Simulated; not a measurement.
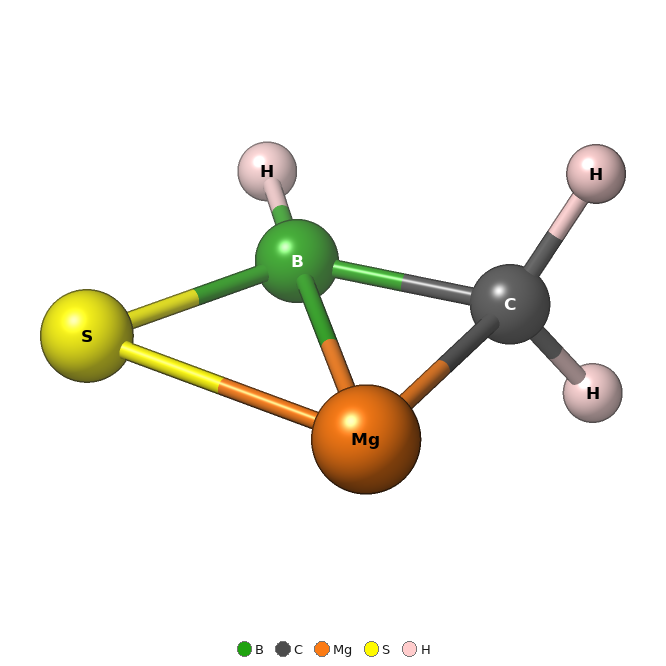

Atoms fade into the background with distance from the viewer. The geometry was computed by an optimisation with PBE-D4/def2-SVP. No frequency run is at hand to confirm it as a minimum.

**List the symmetry elements and name the point group.**

It has 1 mirror plane, so the point group is Cs. The group has 2 operations. The geometry is achiral, and symmetry allows a dipole moment.

Run time: the calculation behind this (7 atoms in its input) took 13 s on 2 threads of Intel Xeon 6975P-C. The host was shared with other jobs. The program was a development build.
